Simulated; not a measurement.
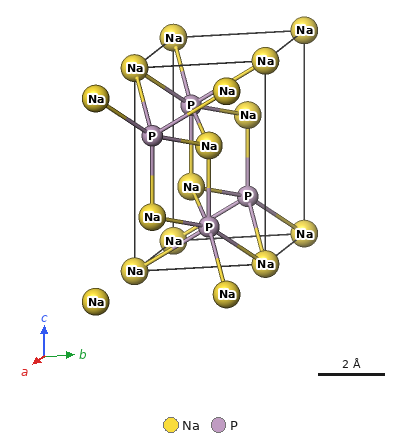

**Figure 1.** The structure as given in the input (ball-and-stick view of the cell of the calculation, repeated 2 × 1 × 1, seen slightly off an axis).

**Geometry relaxation of Na3P2 (part 1 of 3)**

System: Na3P2 (P-3m1, 5 atoms in the cell).
Method: DFT PBE, scalar-relativistic, plane waves, PAW, no spin polarisation.

The structure was built on a prototype by a generator; it need not be a known phase. It belongs to a series of runs on one base structure; here: anti-A-type sesquioxide type (P-3m1, No. 164).

Input file:
```yaml
crystal:
  lattice:
    - [4.1233709109, 0.0, 0.0]
    - [-2.0616854554, 3.570943958, 0.0]
    - [0.0, 0.0, 6.4152953512]
  atoms:
    - { symbol: Na, position: [0.0, 0.0, 0.0] }
    - { symbol: Na, position: [0.3333333333, 0.6666666667, 0.645] }
    - { symbol: Na, position: [0.6666666667, 0.3333333333, 0.355] }
    - { symbol: P, position: [0.3333333333, 0.6666666667, 0.245] }
    - { symbol: P, position: [0.6666666667, 0.3333333333, 0.755] }
basis:
  ecutwfc: 420
kpoints:
  mp_grid: { grid: [6, 6, 4] }
hamiltonian:
  xc: pbe
scf:
  occupations: { method: gaussian, width: 0.1 }
  lower_state_search: "off"
output:
  forces: true
  stress: true
  eigenvalues: true
relax:
  adjacent_minimum: "off"
  f_tol: 0.04
  max_steps: 70
  cell: { stress_tol: 0.4 }
```

Machine: 1 thread of Arm Neoverse V2, 24 GiB of memory available, shared host.

Run as:
```bash
dft run input.yaml --threads 1 --pin off --max-ram 2560MiB --backend cpu --events-out ev --progress --plain --runs-dir out
```

What the program printed:
```
Engine: dft, aarch64-unknown-linux-gnu
Pseudopotentials: kind: paw
Pseudopotential: Na, paw, valence charge 9, recommended cutoff 420 eV (normal), Na.paw
Pseudopotential: P, paw, valence charge 5, recommended cutoff 420 eV (normal), P.paw
Functional definition: PBE
  parameter kappa = 0.804
  parameter beta = 0.06672455060314922
  exchange = pbe_x(kappa = kappa, mu = beta*pi^2/3)
  correlation = pbe_c(beta = beta)
Crystal: 5 atoms, lattice volume = 94.461 Å³
Basis set: ecut = 420 eV, 1797 PW (Γ), exchange–correlation on 60×60×90 points (8 copies of the dense FFT grid, shifted against one another)
Bands: 24, of which v1, the nominal top of the filled ones, is band 19 counted from 1 (18 counted from 0)
Symmetry: 12 space group operations
Space group: P-3m1 (ITA 164), of the structure as read, at distance tolerance 4.6e-5 Å
k-points: 24 of 144
Non-local potential: Na, projectors of the file, l = 0: 3, l = 1: 2, l = 2: 1
Non-local potential: P, projectors of the file, l = 0: 2, l = 1: 2, l = 2: 2
PAW form: soft (Blöchl's): semilocal exchange-correlation on the pseudo side does not see the compensation charge
PAW one-centre angular grid: Na, 110 points (default); XC on 64 Gauss nodes
PAW one-centre angular grid: P, 110 points (default); XC on 64 Gauss nodes
Initial density: superposition of atomic densities (neutral atoms: chi_scale 0, normalization atom), corrected by the library's trained network
Initial wavefunctions: pseudopotential atomic-orbital guess
Functional: x = pbe(κ = 0.804, μ = 0.2195149727645171), c = pbe(β = 0.06672455060314922)
SCF iter   1: F=—  HF=-5967.993569 eV  |F-HF|=—  |Δ(HF+E_count)|=         —  Δρ=3.17e-3  dr2=2.79e-2  ethr=1.77e-3  ⟨swp⟩=6.6  Hψ=2729  notcnv=0
preconditioner: auto → Kerker (q_TF=auto, 2.334 Å⁻¹)  [metal: Δε(μ)=0.017 eV  Ē_g=8.025 eV  σ=0.100 eV  W_gap=0.09  n_scr=22 (ndim 8)  ℏωp=13.8 eV  f_vac=0.006  D(μ)=5.31/eV (n_scr^D=42)]
SCF iter   2: F=—  HF=-5967.987844 eV  |F-HF|=—  |Δ(HF+E_count)|=   5.73e-3  Δρ=1.94e-3  dr2=1.57e-2  ethr=7.53e-5  ⟨swp⟩=1.8  Hψ=818  notcnv=0
SCF iter   3: F=—  HF=-5967.984837 eV  |F-HF|=—  |Δ(HF+E_count)|=   3.01e-3  Δρ=1.18e-3  dr2=1.92e-3  ethr=4.24e-5  ⟨swp⟩=2.4  Hψ=823  notcnv=0
SCF iter   4: F=—  HF=-5967.984198 eV  |F-HF|=—  |Δ(HF+E_count)|=   6.40e-4  Δρ=5.08e-4  dr2=6.20e-4  ethr=5.19e-6  ⟨swp⟩=2.4  Hψ=941  notcnv=0
SCF iter   5: F=—  HF=-5967.984080 eV  |F-HF|=—  |Δ(HF+E_count)|=   1.18e-4  Δρ=2.69e-4  dr2=7.13e-5  ethr=1.68e-6  ⟨swp⟩=2.3  Hψ=930  notcnv=0
SCF iter   6: F=—  HF=-5967.983951 eV  |F-HF|=—  |Δ(HF+E_count)|=   1.29e-4  Δρ=4.19e-5  dr2=2.15e-6  ethr=1.93e-7  ⟨swp⟩=2.0  Hψ=1015  notcnv=0
SCF iter   7: F=—  HF=-5967.983952 eV  |F-HF|=—  |Δ(HF+E_count)|=   1.23e-6  Δρ=1.77e-5  dr2=3.21e-7  ethr=5.81e-9  ⟨swp⟩=2.9  Hψ=1035  notcnv=0
SCF iter   8: F=-5967.983952 eV  HF=-5967.983952 eV  |F-HF|=1.19e-8  |Δ(HF+E_count)|=   4.28e-8  Δρ=6.44e-6  dr2=4.92e-8  ethr=2.70e-10  ⟨swp⟩=8.0  Hψ=2562  notcnv=0
SCF 1 converged in 8 iterations: F = -5967.983952 eV  dr2 = 4.92e-8
  greatest PAW one-centre occupation: 1.000 electrons in one spin orbital (limit 2), on the Na atom at site 2 (counted from 0), in its partial waves of l = 0
relax step   1: F+E_penalty+E_count = -5967.98395227 eV  Δ(F+E_penalty+E_count) = +0.000e0 eV  max|allowed force component| = 1.777e0 eV/Å  Δτ_max = 0.0000 Å  P = +15.488 GPa  Ω = 94.461 Å³  (8 SCF iters, dr2 threshold 1.00e-7 eV, accepted)
Crystal: 5 atoms, lattice volume = 105.055 Å³
Basis set: ecut = 420 eV, 2031 PW (Γ), exchange–correlation on 60×60×90 points (8 copies of the dense FFT grid, shifted against one another)
Initial density: handed on by an earlier stage of this run
Initial wavefunctions: those handed on with the density
iter 1 solved again at ethr=1.70e-4 eV; its pass at ethr=3.10e-3 eV (dr2=6.29e-2 eV) is discarded
SCF iter   1: F=—  HF=-5969.128661 eV  |F-HF|=—  |Δ(HF+E_count)|=         —  Δρ=5.17e-3  dr2=6.18e-2  ethr=1.70e-4  ⟨swp⟩=1.8  Hψ=3240  notcnv=0
preconditioner: auto → LDOS  [metal: Δε(μ)=0.013 eV  Ē_g=7.756 eV  σ=0.100 eV  W_gap=0.07  n_scr=22 (ndim 8)  ℏωp=13.1 eV  f_vac=0.018  D(μ)=5.78/eV (n_scr^D=54)  β→1.0]
SCF iter   2: F=—  HF=-5969.115214 eV  |F-HF|=—  |Δ(HF+E_count)|=   1.34e-2  Δρ=3.40e-3  dr2=1.58e-2  ethr=1.67e-4  ⟨swp⟩=2.6  Hψ=1054  notcnv=0
SCF iter   3: F=—  HF=-5969.113574 eV  |F-HF|=—  |Δ(HF+E_count)|=   1.64e-3  Δρ=6.43e-4  dr2=1.26e-3  ethr=4.26e-5  ⟨swp⟩=2.0  Hψ=731  notcnv=0
SCF iter   4: F=—  HF=-5969.113603 eV  |F-HF|=—  |Δ(HF+E_count)|=   2.88e-5  Δρ=3.42e-4  dr2=1.22e-4  ethr=3.39e-6  ⟨swp⟩=2.2  Hψ=783  notcnv=0
SCF iter   5: F=—  HF=-5969.113546 eV  |F-HF|=—  |Δ(HF+E_count)|=   5.67e-5  Δρ=9.11e-5  dr2=1.01e-5  ethr=3.31e-7  ⟨swp⟩=2.0  Hψ=930  notcnv=0
SCF iter   6: F=—  HF=-5969.113550 eV  |F-HF|=—  |Δ(HF+E_count)|=   4.38e-6  Δρ=3.32e-5  dr2=1.48e-6  ethr=2.72e-8  ⟨swp⟩=2.0  Hψ=821  notcnv=0
SCF iter   7: F=-5969.113551 eV  HF=-5969.113551 eV  |F-HF|=1.33e-7  |Δ(HF+E_count)|=   4.29e-7  Δρ=1.26e-5  dr2=2.56e-7  ethr=1.35e-9  ⟨swp⟩=7.2  Hψ=2609  notcnv=0
SCF 2 converged in 7 iterations: F = -5969.113551 eV  dr2 = 2.56e-7
  greatest PAW one-centre occupation: 0.999 electrons in one spin orbital (limit 2), on the Na atom at site 2 (counted from 0), in its partial waves of l = 0
relax step   2: F+E_penalty+E_count = -5969.11355077 eV  Δ(F+E_penalty+E_count) = -1.130e0 eV  max|allowed force component| = 1.135e0 eV/Å  Δτ_max = 0.1003 Å  P = +7.157 GPa  Ω = 105.055 Å³  energy of the carried Pulay correction = -6.641e-4 eV  (7 SCF iters, dr2 threshold 5.00e-7 eV, accepted)
Crystal: 5 atoms, lattice volume = 112.044 Å³
Basis set: ecut = 420 eV, 2175 PW (Γ), exchange–correlation on 60×60×90 points (8 copies of the dense FFT grid, shifted against one another)
iter 1 solved again at ethr=1.05e-4 eV; its pass at ethr=3.10e-3 eV (dr2=3.88e-2 eV) is discarded
SCF iter   1: F=—  HF=-5969.849159 eV  |F-HF|=—  |Δ(HF+E_count)|=         —  Δρ=4.48e-3  dr2=3.87e-2  ethr=1.05e-4  ⟨swp⟩=1.9  Hψ=3442  notcnv=0
preconditioner: auto → LDOS  [metal: Δε(μ)=0.025 eV  Ē_g=7.558 eV  σ=0.100 eV  W_gap=0.14  n_scr=22 (ndim 8)  ℏωp=12.6 eV  f_vac=0.031  D(μ)=5.18/eV (n_scr^D=40)  β→1.0]
SCF iter   2: F=—  HF=-5969.843121 eV  |F-HF|=—  |Δ(HF+E_count)|=   6.04e-3  Δρ=1.94e-3  dr2=4.33e-3  ethr=1.05e-4  ⟨swp⟩=2.5  Hψ=941  notcnv=0
SCF iter   3: F=—  HF=-5969.844159 eV  |F-HF|=—  |Δ(HF+E_count)|=   1.04e-3  Δρ=6.06e-4  dr2=1.40e-3  ethr=1.17e-5  ⟨swp⟩=2.1  Hψ=806  notcnv=0
SCF iter   4: F=—  HF=-5969.843981 eV  |F-HF|=—  |Δ(HF+E_count)|=   1.77e-4  Δρ=3.02e-4  dr2=2.45e-4  ethr=3.80e-6  ⟨swp⟩=2.0  Hψ=669  notcnv=0
SCF iter   5: F=—  HF=-5969.843955 eV  |F-HF|=—  |Δ(HF+E_count)|=   2.65e-5  Δρ=7.91e-5  dr2=2.13e-5  ethr=6.63e-7  ⟨swp⟩=2.0  Hψ=675  notcnv=0
SCF iter   6: F=—  HF=-5969.843953 eV  |F-HF|=—  |Δ(HF+E_count)|=   1.70e-6  Δρ=2.08e-5  dr2=8.47e-7  ethr=5.76e-8  ⟨swp⟩=2.0  Hψ=691  notcnv=0
SCF iter   7: F=-5969.843953 eV  HF=-5969.843953 eV  |F-HF|=2.97e-8  |Δ(HF+E_count)|=   1.53e-7  Δρ=8.27e-6  dr2=5.71e-8  ethr=1.35e-9  ⟨swp⟩=7.7  Hψ=2794  notcnv=0
SCF 3 converged in 7 iterations: F = -5969.843953 eV  dr2 = 5.71e-8
relax step   3: F+E_penalty+E_count = -5969.84395344 eV  Δ(F+E_penalty+E_count) = -7.304e-1 eV  max|allowed force component| = 6.326e-1 eV/Å  Δτ_max = 0.1816 Å  P = +2.447 GPa  Ω = 112.044 Å³  energy of the carried Pulay correction = -1.065e-3 eV  (7 SCF iters, dr2 threshold 5.00e-7 eV, accepted)
Crystal: 5 atoms, lattice volume = 114.001 Å³
Basis set: ecut = 420 eV, 2223 PW (Γ), exchange–correlation on 60×60×90 points (8 copies of the dense FFT grid, shifted against one another)
iter 1 solved again at ethr=1.47e-4 eV; its pass at ethr=3.10e-3 eV (dr2=5.43e-2 eV) is discarded
SCF iter   1: F=—  HF=-5970.121300 eV  |F-HF|=—  |Δ(HF+E_count)|=         —  Δρ=6.11e-3  dr2=5.60e-2  ethr=1.47e-4  ⟨swp⟩=1.8  Hψ=3534  notcnv=0
preconditioner: auto → LDOS  [metal: Δε(μ)=0.017 eV  Ē_g=7.471 eV  σ=0.100 eV  W_gap=0.10  n_scr=22 (ndim 8)  ℏωp=12.5 eV  f_vac=0.038  D(μ)=6.98/eV (n_scr^D=72)  β→1.0]
SCF iter   2: F=—  HF=-5970.111679 eV  |F-HF|=—  |Δ(HF+E_count)|=   9.62e-3  Δρ=3.63e-3  dr2=1.52e-2  ethr=1.47e-4  ⟨swp⟩=2.0  Hψ=847  notcnv=0
SCF iter   3: F=—  HF=-5970.110357 eV  |F-HF|=—  |Δ(HF+E_count)|=   1.32e-3  Δρ=7.76e-4  dr2=1.97e-3  ethr=4.10e-5  ⟨swp⟩=2.0  Hψ=738  notcnv=1
SCF iter   4: F=—  HF=-5970.110317 eV  |F-HF|=—  |Δ(HF+E_count)|=   4.00e-5  Δρ=3.35e-4  dr2=2.44e-4  ethr=5.33e-6  ⟨swp⟩=2.1  Hψ=693  notcnv=0
SCF iter   5: F=—  HF=-5970.110333 eV  |F-HF|=—  |Δ(HF+E_count)|=   1.61e-5  Δρ=1.30e-4  dr2=4.26e-5  ethr=6.61e-7  ⟨swp⟩=2.0  Hψ=696  notcnv=0
SCF iter   6: F=—  HF=-5970.110336 eV  |F-HF|=—  |Δ(HF+E_count)|=   2.92e-6  Δρ=4.52e-5  dr2=2.91e-6  ethr=1.15e-7  ⟨swp⟩=2.0  Hψ=734  notcnv=0
SCF iter   7: F=-5970.110336 eV  HF=-5970.110336 eV  |F-HF|=1.50e-7  |Δ(HF+E_count)|=   2.00e-7  Δρ=1.62e-5  dr2=2.12e-7  ethr=1.35e-9  ⟨swp⟩=8.4  Hψ=2861  notcnv=0
SCF 4 converged in 7 iterations: F = -5970.110336 eV  dr2 = 2.12e-7
  greatest PAW one-centre occupation: 0.999 electrons in one spin orbital (limit 2), on the Na atom at site 0 (counted from 0), in its partial waves of l = 0
relax step   4: F+E_penalty+E_count = -5970.11033622 eV  Δ(F+E_penalty+E_count) = -2.664e-1 eV  max|allowed force component| = 8.305e-2 eV/Å  Δτ_max = 0.1921 Å  P = +1.076 GPa  Ω = 114.001 Å³  energy of the carried Pulay correction = -1.173e-3 eV  (7 SCF iters, dr2 threshold 5.00e-7 eV, accepted)
Crystal: 5 atoms, lattice volume = 115.596 Å³
Basis set: ecut = 420 eV, 2233 PW (Γ), exchange–correlation on 60×60×90 points (8 copies of the dense FFT grid, shifted against one another)
iter 1 solved again at ethr=1.99e-5 eV; its pass at ethr=3.10e-3 eV (dr2=7.35e-3 eV) is discarded
SCF iter   1: F=—  HF=-5970.136267 eV  |F-HF|=—  |Δ(HF+E_count)|=         —  Δρ=2.34e-3  dr2=7.42e-3  ethr=1.99e-5  ⟨swp⟩=1.2  Hψ=3458  notcnv=0
preconditioner: auto → LDOS  [metal: Δε(μ)=0.002 eV  Ē_g=7.386 eV  σ=0.100 eV  W_gap=0.01  n_scr=22 (ndim 8)  ℏωp=12.5 eV  f_vac=0.033  D(μ)=6.84/eV (n_scr^D=72)  β→1.0]
SCF iter   2: F=—  HF=-5970.134808 eV  |F-HF|=—  |Δ(HF+E_count)|=   1.46e-3  Δρ=1.56e-3  dr2=2.96e-3  ethr=1.99e-5  ⟨swp⟩=2.0  Hψ=748  notcnv=0
SCF iter   3: F=—  HF=-5970.134296 eV  |F-HF|=—  |Δ(HF+E_count)|=   5.12e-4  Δρ=1.98e-4  dr2=7.89e-5  ethr=7.99e-6  ⟨swp⟩=2.0  Hψ=738  notcnv=0
SCF iter   4: F=—  HF=-5970.134225 eV  |F-HF|=—  |Δ(HF+E_count)|=   7.14e-5  Δρ=7.15e-5  dr2=1.01e-5  ethr=2.13e-7  ⟨swp⟩=2.9  Hψ=810  notcnv=0
SCF iter   5: F=—  HF=-5970.134230 eV  |F-HF|=—  |Δ(HF+E_count)|=   5.19e-6  Δρ=1.96e-5  dr2=8.68e-7  ethr=2.72e-8  ⟨swp⟩=2.0  Hψ=744  notcnv=0
SCF iter   6: F=-5970.134230 eV  HF=-5970.134230 eV  |F-HF|=5.89e-8  |Δ(HF+E_count)|=   3.39e-7  Δρ=1.19e-5  dr2=1.25e-7  ethr=1.35e-9  ⟨swp⟩=7.4  Hψ=2486  notcnv=0
SCF 5 converged in 6 iterations: F = -5970.134230 eV  dr2 = 1.25e-7
  greatest PAW one-centre occupation: 1.000 electrons in one spin orbital (limit 2), on the Na atom at site 0 (counted from 0), in its partial waves of l = 0
relax step   5: F+E_penalty+E_count = -5970.13423025 eV  Δ(F+E_penalty+E_count) = -2.389e-2 eV  max|allowed force component| = 7.903e-2 eV/Å  Δτ_max = 0.0196 Å  P = +0.494 GPa  Ω = 115.596 Å³  energy of the carried Pulay correction = -1.259e-3 eV  (6 SCF iters, dr2 threshold 5.00e-7 eV, accepted)
Crystal: 5 atoms, lattice volume = 117.377 Å³
Basis set: ecut = 420 eV, 2263 PW (Γ), exchange–correlation on 60×60×90 points (8 copies of the dense FFT grid, shifted against one another)
iter 1 solved again at ethr=2.31e-5 eV; its pass at ethr=3.10e-3 eV (dr2=8.56e-3 eV) is discarded
SCF iter   1: F=—  HF=-5970.147881 eV  |F-HF|=—  |Δ(HF+E_count)|=         —  Δρ=2.80e-3  dr2=8.60e-3  ethr=2.31e-5  ⟨swp⟩=2.0  Hψ=3321  notcnv=0
preconditioner: auto → LDOS  [metal: Δε(μ)=0.004 eV  Ē_g=7.307 eV  σ=0.100 eV  W_gap=0.02  n_scr=22 (ndim 8)  ℏωp=12.4 eV  f_vac=0.035  D(μ)=7.00/eV (n_scr^D=72)  β→1.0]
SCF iter   2: F=—  HF=-5970.145518 eV  |F-HF|=—  |Δ(HF+E_count)|=   2.36e-3  Δρ=1.12e-3  dr2=1.17e-3  ethr=2.31e-5  ⟨swp⟩=2.1  Hψ=809  notcnv=0
SCF iter   3: F=—  HF=-5970.145423 eV  |F-HF|=—  |Δ(HF+E_count)|=   9.51e-5  Δρ=1.88e-4  dr2=6.18e-5  ethr=3.15e-6  ⟨swp⟩=2.0  Hψ=750  notcnv=0
SCF iter   4: F=—  HF=-5970.145320 eV  |F-HF|=—  |Δ(HF+E_count)|=   1.03e-4  Δρ=1.00e-4  dr2=2.64e-5  ethr=1.67e-7  ⟨swp⟩=2.0  Hψ=977  notcnv=0
SCF iter   5: F=—  HF=-5970.145318 eV  |F-HF|=—  |Δ(HF+E_count)|=   2.46e-6  Δρ=3.47e-5  dr2=3.04e-6  ethr=7.13e-8  ⟨swp⟩=2.0  Hψ=700  notcnv=0
SCF iter   6: F=-5970.145318 eV  HF=-5970.145318 eV  |F-HF|=3.62e-8  |Δ(HF+E_count)|=   3.19e-7  Δρ=1.21e-5  dr2=3.20e-7  ethr=1.35e-9  ⟨swp⟩=8.0  Hψ=2524  notcnv=0
SCF 6 converged in 6 iterations: F = -5970.145318 eV  dr2 = 3.20e-7
relax step   6: F+E_penalty+E_count = -5970.14531789 eV  Δ(F+E_penalty+E_count) = -1.109e-2 eV  max|allowed force component| = 7.615e-2 eV/Å  Δτ_max = 0.0432 Å  P = -0.159 GPa  Ω = 117.377 Å³  energy of the carried Pulay correction = -1.354e-3 eV  (6 SCF iters, dr2 threshold 5.00e-7 eV, accepted)
Crystal: 5 atoms, lattice volume = 117.338 Å³
iter 1 solved again at ethr=8.54e-6 eV; its pass at ethr=3.10e-3 eV (dr2=3.16e-3 eV) is discarded
SCF iter   1: F=—  HF=-5970.151884 eV  |F-HF|=—  |Δ(HF+E_count)|=         —  Δρ=1.86e-3  dr2=3.47e-3  ethr=8.54e-6  ⟨swp⟩=3.2  Hψ=3300  notcnv=0
preconditioner: auto → LDOS  [metal: Δε(μ)=0.010 eV  Ē_g=7.294 eV  σ=0.100 eV  W_gap=0.06  n_scr=22 (ndim 8)  ℏωp=12.4 eV  f_vac=0.033  D(μ)=7.55/eV (n_scr^D=84)  β→1.0]
SCF iter   2: F=—  HF=-5970.151158 eV  |F-HF|=—  |Δ(HF+E_count)|=   7.26e-4  Δρ=8.21e-4  dr2=6.31e-4  ethr=8.54e-6  ⟨swp⟩=2.0  Hψ=735  notcnv=0
SCF iter   3: F=—  HF=-5970.151089 eV  |F-HF|=—  |Δ(HF+E_count)|=   6.94e-5  Δρ=1.12e-4  dr2=2.95e-5  ethr=1.71e-6  ⟨swp⟩=2.0  Hψ=738  notcnv=0
SCF iter   4: F=—  HF=-5970.150897 eV  |F-HF|=—  |Δ(HF+E_count)|=   1.92e-4  Δρ=4.63e-5  dr2=1.99e-6  ethr=7.96e-8  ⟨swp⟩=2.2  Hψ=759  notcnv=0
SCF iter   5: F=-5970.150899 eV  HF=-5970.150899 eV  |F-HF|=5.49e-8  |Δ(HF+E_count)|=   1.95e-6  Δρ=1.07e-5  dr2=1.52e-7  ethr=9.80e-10  ⟨swp⟩=8.0  Hψ=2550  notcnv=0
SCF 7 converged in 5 iterations: F = -5970.150899 eV  dr2 = 1.52e-7
```

Time and hardware: the PBE cell relaxation behind this (5 atoms in its input) needed 41 s on one thread of Arm Neoverse V2. The machine was shared, so the time is rough. The program was a development build.
